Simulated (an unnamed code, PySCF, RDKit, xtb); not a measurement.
# C4H4F+: from the formula to a structure, part 3 of 3

Task: start from the formula C4H4F+ (charge +1), draw up candidate structures, narrow them down in stages, and characterise the one that lies lowest at 298.15 K.

xtb, the unnamed code and PySCF; isolated molecules. Earlier steps stand in the parts before.

**14. Frequencies after a tight-binding relaxation (GFN2-xTB)**

Input file start.xyz:

```xyz
9
c064a
C     -0.976198    -2.215261    -0.114722
C     -0.518072    -0.839041    -0.004997
C      0.428461     0.129168    -0.312602
C     -0.647559     0.452388     0.442433
F     -1.291111     1.321100     1.086456
H     -1.088010    -2.634898     0.899679
H     -0.291286    -2.829855    -0.710377
H     -1.985346    -2.219498    -0.561104
H      1.365165     0.380607    -0.818147
```

The run is started by

```bash
$ xtb start.xyz --gfn 2 --ohess tight --chrg 1
```

The log of the run (excerpt; [...] marks lines left out):

```text
[...]
         ::                     SUMMARY                     ::
         :::::::::::::::::::::::::::::::::::::::::::::::::::::
         :: total energy             -14.752047989382 Eh    ::
         :: gradient norm              0.000179247848 Eh/a0 ::
         :: HOMO-LUMO gap              4.153706594030 eV    ::
         ::.................................................::
         :: SCC energy               -14.969421005925 Eh    ::
         :: -> isotropic ES            0.124470785010 Eh    ::
         :: -> anisotropic ES         -0.014172594187 Eh    ::
         :: -> anisotropic XC          0.007035519382 Eh    ::
         :: -> dispersion             -0.003277162751 Eh    ::
         :: repulsion energy           0.217373016543 Eh    ::
         :: add. restraining           0.000000000000 Eh    ::
         :: total charge               1.000000000000 e     ::
         :::::::::::::::::::::::::::::::::::::::::::::::::::::
[...]
          | TOTAL ENERGY              -14.752047989385 Eh   |
          | TOTAL ENTHALPY            -14.682557515428 Eh   |
          | TOTAL FREE ENERGY         -14.717647912678 Eh   |
          | GRADIENT NORM               0.000179300532 Eh/α |
[...]
```

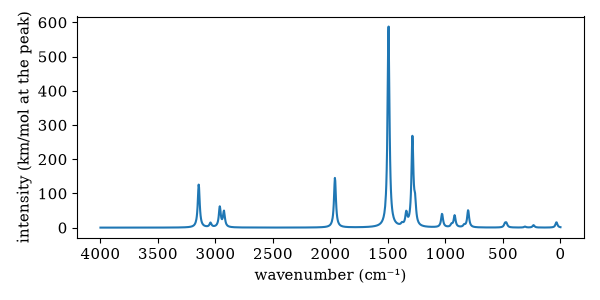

Harmonic infrared spectrum, unscaled, lines broadened by 10 cm⁻¹.

**15. Electronic excitations (TD-B3LYP/def2-SVPD)**

An in-house driver calls PySCF's response routines at TD-B3LYP/def2-SVPD; it has no typed input.

The log of the run:

```text
coarse grid: 7912 points
cycle   1  E = -254.0336281949  dE =  1.189e+00  |g| = 4.402e-01  |ddm| = 4.725e+00
cycle   2  E = -253.9999134590  dE =  3.371e-02  |g| = 6.317e-01  |ddm| = 1.326e+00
cycle   3  E = -254.0753851718  dE = -7.547e-02  |g| = 7.628e-02  |ddm| = 6.934e-01
cycle   4  E = -254.0761272800  dE = -7.421e-04  |g| = 2.968e-02  |ddm| = 8.483e-02
cycle   5  E = -254.0762988560  dE = -1.716e-04  |g| = 9.175e-03  |ddm| = 4.464e-02
cycle   6  E = -254.0763167305  dE = -1.787e-05  |g| = 3.315e-03  |ddm| = 1.602e-02
cycle   7  E = -254.0763194282  dE = -2.698e-06  |g| = 3.194e-04  |ddm| = 4.601e-03
final grid: 77928 points
cycle   8  E = -254.1182906025  dE = -2.164e-05  |g| = 3.662e-03  |ddm| = 6.830e-02
cycle   9  E = -254.1182891505  dE =  1.452e-06  |g| = 4.522e-03  |ddm| = 1.121e-02
cycle  10  E = -254.1182938247  dE = -4.674e-06  |g| = 8.701e-04  |ddm| = 5.606e-03
cycle  11  E = -254.1182939693  dE = -1.446e-07  |g| = 8.404e-05  |ddm| = 9.663e-04
cycle  12  E = -254.1182939703  dE = -1.033e-09  |g| = 5.240e-05  |ddm| = 1.909e-04
cycle  13  E = -254.1182939710  dE = -6.920e-10  |g| = 1.027e-05  |ddm| = 8.650e-05
converged SCF energy = -254.1182939710

Static polarisability (au): isotropic 38.786, principal 27.205 39.925 49.227

Singlet excitations
state   eV       nm        f      main configurations
  1   6.7486    183.7   0.00036   H->L 0.96
  2   7.2252    171.6   0.00037   H->L+1 0.66, H-2->L 0.23, H-2->L+1 0.08
  3   7.4394    166.7   0.00065   H-2->L 0.73, H->L+1 0.22
  4   7.9824    155.3   0.23836   H-1->L 0.95
  5   8.2831    149.7   0.00009   H-2->L+1 0.89, H->L+1 0.08
  6   8.5268    145.4   0.13978   H-1->L+1 0.94
  7   9.2421    134.2   0.00083   H-4->L 0.93
  8   9.6480    128.5   0.02742   H-3->L 0.90

Triplet excitations (Tamm-Dancoff, eV): 6.1800 6.3722 6.8287
```

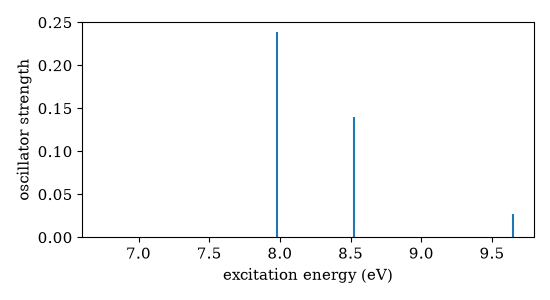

Vertical excitations as sticks.

The roots found:

```
excited state  energy (eV)  strength
            1        6.749    0.0004
            2        7.225    0.0004
            3        7.439    0.0006
            4        7.982    0.2384
            5        8.283    0.0001
            6        8.527    0.1398
            7        9.242    0.0008
            8        9.648    0.0274
```

**16. NMR shieldings (GIAO PBE0/pcSseg-1)**

An in-house driver calls PySCF's response routines at GIAO PBE0/pcSseg-1; it has no typed input.

The log of the run:

```text
coarse grid: 7912 points
cycle   1  E = -253.9090732523  dE =  1.262e+00  |g| = 4.449e-01  |ddm| = 2.724e+00
cycle   2  E = -253.8855818559  dE =  2.349e-02  |g| = 6.028e-01  |ddm| = 9.338e-01
cycle   3  E = -253.9502855321  dE = -6.470e-02  |g| = 7.469e-02  |ddm| = 4.494e-01
cycle   4  E = -253.9509411034  dE = -6.556e-04  |g| = 2.633e-02  |ddm| = 6.931e-02
cycle   5  E = -253.9510667374  dE = -1.256e-04  |g| = 8.629e-03  |ddm| = 3.230e-02
cycle   6  E = -253.9510824393  dE = -1.570e-05  |g| = 2.806e-03  |ddm| = 1.021e-02
cycle   7  E = -253.9510843128  dE = -1.874e-06  |g| = 3.658e-04  |ddm| = 2.454e-03
final grid: 77928 points
cycle   8  E = -253.9859805727  dE = -1.772e-05  |g| = 4.844e-03  |ddm| = 2.267e-02
cycle   9  E = -253.9859799327  dE =  6.400e-07  |g| = 5.334e-03  |ddm| = 7.206e-03
cycle  10  E = -253.9859863192  dE = -6.386e-06  |g| = 1.153e-03  |ddm| = 4.271e-03
cycle  11  E = -253.9859865425  dE = -2.233e-07  |g| = 9.530e-05  |ddm| = 9.769e-04
cycle  12  E = -253.9859865440  dE = -1.458e-09  |g| = 5.001e-05  |ddm| = 1.086e-04
cycle  13  E = -253.9859865446  dE = -6.020e-10  |g| = 9.302e-06  |ddm| = 4.340e-05
converged SCF energy = -253.9859865446

GIAO shielding tensors (ppm)
atom      isotropic    diamagn.    paramagn.     s11        s22        s33       span
  0 C      169.458     247.343     -77.885    143.142    182.162    183.070     39.929
  1 C        4.242     265.929    -261.686   -165.270      1.885    176.111    341.382
  2 C       23.998     251.150    -227.151   -108.900     -1.718    182.614    291.514
  3 C        5.932     249.340    -243.408    -46.499    -36.289    100.583    147.083
  4 F      234.300     466.824    -232.524      9.499    161.895    531.505    522.006
  5 H       27.875      24.882       2.993     23.784     25.479     34.362     10.578
  6 H       27.620      25.806       1.814     23.235     26.059     33.566     10.331
  7 H       27.877      24.657       3.219     23.788     25.476     34.367     10.579
  8 H       22.177      28.876      -6.699     21.593     21.655     23.283      1.690
```

Isotropic shieldings, averaged over atoms that the bond graph makes equivalent (absolute, not shifts):

```
     atoms  shielding (ppm)
        C1            169.5
        C2              4.2
        C3             24.0
        C4              5.9
        F5            234.3
H6, H7, H8            27.79
        H9            22.18
```

**17. One electron fewer at the same geometry (PBE0/def2-TZVPD)**

Input file input.yaml:

```yaml
crystal:
  periodic: [false, false, false]
  atoms:
    - {symbol: C, position_ang: [-0.976198, -2.215261, -0.114722]}
    - {symbol: C, position_ang: [-0.518072, -0.839041, -0.004997]}
    - {symbol: C, position_ang: [0.428461, 0.129168, -0.312602]}
    - {symbol: C, position_ang: [-0.647559, 0.452388, 0.442433]}
    - {symbol: F, position_ang: [-1.291111, 1.321100, 1.086456]}
    - {symbol: H, position_ang: [-1.088010, -2.634898, 0.899679]}
    - {symbol: H, position_ang: [-0.291286, -2.829855, -0.710377]}
    - {symbol: H, position_ang: [-1.985346, -2.219498, -0.561104]}
    - {symbol: H, position_ang: [1.365165, 0.380607, -0.818147]}
basis:
  gaussian:
    orbitals: def2-TZVPD
total_charge: 2
magnetization:
  spin_polarized: true
  initial_magnetization: 1
hamiltonian:
  xc: {name: PBE0}
```

The run is started by

```bash
$ dft run input.yaml --threads 1 --pin off --max-ram 2610MiB --events-out events.jsonl --progress --plain --runs-dir runs
```

The log of the run (excerpt; [...] marks lines left out):

```text
Warning: RAYON_NUM_THREADS=1 ignored (pool sized by the plan → 1); use --threads N
[... 2 set-up lines as earlier in the session ...]
[...]
1097 factors; their error is unknown
[...]
mean field -6896.44025693 eV, -253.4395048672 hartree, gradient 8.9e-6 eV, S^2 0.754335; 4 other end points of the search recorded, 0 dependent functions left out
reference -6896.44028570 eV, -253.4395059242 hartree; 18, 17 occupied and 206, 207 virtual orbitals, 1097 factors
Total energy: -6896.44028570 eV, -253.4395059242 hartree
```

Run time: 34 s. Hardware: 1 thread of Intel Xeon Platinum 8488C (Sapphire Rapids), shared host; peak memory 0.76 GiB.

Difference from the parent: 18.42 eV.

**18. One electron more at the same geometry (PBE0/def2-TZVPD)**

Input file input.yaml:

```yaml
crystal:
  periodic: [false, false, false]
  atoms:
    - symbol: C
      position_ang: [-0.976198, -2.215261, -0.114722]
    - symbol: C
      position_ang: [-0.518072, -0.839041, -0.004997]
    - symbol: C
      position_ang: [0.428461, 0.129168, -0.312602]
    - symbol: C
      position_ang: [-0.647559, 0.452388, 0.442433]
    - symbol: F
      position_ang: [-1.291111, 1.321100, 1.086456]
    - symbol: H
      position_ang: [-1.088010, -2.634898, 0.899679]
    - symbol: H
      position_ang: [-0.291286, -2.829855, -0.710377]
    - symbol: H
      position_ang: [-1.985346, -2.219498, -0.561104]
    - symbol: H
      position_ang: [1.365165, 0.380607, -0.818147]
basis:
  gaussian:
    orbitals: def2-TZVPD
total_charge: 0
magnetization:
  spin_polarized: true
  initial_magnetization: 1
hamiltonian:
  xc: pbe0
scf:
  lower_state_search: off
```

The run is started by

```bash
$ dft run input.yaml --threads 1 --pin off --max-ram 2610MiB --events-out events.jsonl --progress --plain --runs-dir runs
```

The log of the run (excerpt; [...] marks lines left out):

```text
Warning: RAYON_NUM_THREADS=1 ignored (pool sized by the plan → 1); use --threads N
[... 2 set-up lines as earlier in the session ...]
[...]
1097 factors; their error is unknown
[...]
mean field -6919.95148005 eV, -254.3035263804 hartree, gradient 3.3e-6 eV, S^2 0.771573; 0 other end points of the search recorded, 0 dependent functions left out
reference -6919.95151944 eV, -254.3035278280 hartree; 19, 18 occupied and 205, 206 virtual orbitals, 1097 factors
Total energy: -6919.95151944 eV, -254.3035278280 hartree
Checks for a lower state left out: stability, starts, cluster_reference, orbital_swaps, neighbouring_geometries, increment
```

Wall time 8.4 s (1 thread of Intel Xeon Platinum 8488C (Sapphire Rapids), shared host); peak memory 0.53 GiB.

Parent less the species with the added electron: 5.10 eV.

**19. The triplet at the same geometry (PBE0/def2-TZVPD)**

Input file input.yaml:

```yaml
basis:
  gaussian: {orbitals: def2-TZVPD}
crystal:
  periodic: [false, false, false]
  atoms:
    - {symbol: C, position_ang: [-0.976198, -2.215261, -0.114722]}
    - {symbol: C, position_ang: [-0.518072, -0.839041, -0.004997]}
    - {symbol: C, position_ang: [0.428461, 0.129168, -0.312602]}
    - {symbol: C, position_ang: [-0.647559, 0.452388, 0.442433]}
    - {symbol: F, position_ang: [-1.291111, 1.321100, 1.086456]}
    - {symbol: H, position_ang: [-1.088010, -2.634898, 0.899679]}
    - {symbol: H, position_ang: [-0.291286, -2.829855, -0.710377]}
    - {symbol: H, position_ang: [-1.985346, -2.219498, -0.561104]}
    - {symbol: H, position_ang: [1.365165, 0.380607, -0.818147]}
total_charge: 1
magnetization: {spin_polarized: true, initial_magnetization: 2}
hamiltonian: {xc: pbe0}
```

The run is started by

```bash
$ dft run input.yaml --threads 1 --pin off --max-ram 2610MiB --events-out events.jsonl --progress --plain --runs-dir runs
```

The log of the run (excerpt; [...] marks lines left out):

```text
Warning: RAYON_NUM_THREADS=1 ignored (pool sized by the plan → 1); use --threads N
[... 2 set-up lines as earlier in the session ...]
[...]
1097 factors; their error is unknown
[...]
mean field -6908.63308509 eV, -253.8875830372 hartree, gradient 2.6e-6 eV, S^2 2.008318; 6 other end points of the search recorded, 0 dependent functions left out
reference -6908.63311762 eV, -253.8875842329 hartree; 19, 17 occupied and 205, 207 virtual orbitals, 1097 factors
Total energy: -6908.63311762 eV, -253.8875842329 hartree
```

It took 73 s on 1 thread of Intel Xeon Platinum 8488C (Sapphire Rapids), shared host; peak memory 0.78 GiB.

It lies 6.22 eV above the singlet.

**20. Results**

What follows sums up all 3 parts.

```
                                                       quantity                                                                     value
                                         lowest structure found                                                  Cc1[cH+]c1F, singlet, Cs
                                                  next finalist                           FC1=C[CH+]C1, singlet, 0.6 kcal/mol higher in G
                                                         funnel  56 starts, 37 minima at GFN2-xTB, 19 screening runs, 6 relaxed, 4 ranked
                                           CPU time of all runs                                                                    13 min
harmonic wavenumbers, lowest and highest (PBE0-D3(BJ)/def2-SVP)                                                          31 and 3276 cm⁻¹
                            rotational constants, same geometry                                              0.4226, 0.1243, 0.09783 cm⁻¹
                                  HOMO energy (PBE0/def2-TZVPD)                                                                 -16.00 eV
                                  LUMO energy (PBE0/def2-TZVPD)                                                                  -7.27 eV
                                HOMO–LUMO gap (PBE0/def2-TZVPD)                                                                   8.73 eV
                         lowest excitation (TD-B3LYP/def2-SVPD)                                                       6.75 eV (f = 0.000)
                   strongest of the states computed, same level                                                       7.98 eV (f = 0.238)
            lowest triplet excitation, same level, Tamm-Dancoff                                                                   6.18 eV
                                     vertical ionisation energy                                                                  18.42 eV
                 vertical recombination energy (electron added)                                                                   5.10 eV
                                  vertical triplet less singlet                                                                  +6.22 eV
```

**Reading.** The search ends on `Cc1[cH+]c1F`. Its margin of 0.6 kcal/mol is inside the likely error of CCSD(T)/def2-SVP + MP2/def2-TZVPP - MP2/def2-SVP with harmonic terms (about 1.5 kcal/mol), so the order of the first two is not settled. The thermal terms turn the order: in electronic energy alone `FC1=C[CH+]C1` is lowest. With modes this soft, harmonic terms can't settle so small a difference. HF/STO-3G, r2SCAN-D4/def2-SVP, PBE0-D3(BJ)/def2-SVP, HF/def2-SVP and MP2/def2-SVP already put its bonding pattern lowest among the structures in one piece; GFN2-xTB favours the singlet C=C=C[CH+]F. 15 minima inside the window were never screened. Lowest found is not proven lowest: the search is finite, and each finalist counts with one conformer. Patterns outside the rules of the enumeration were met only by chance.
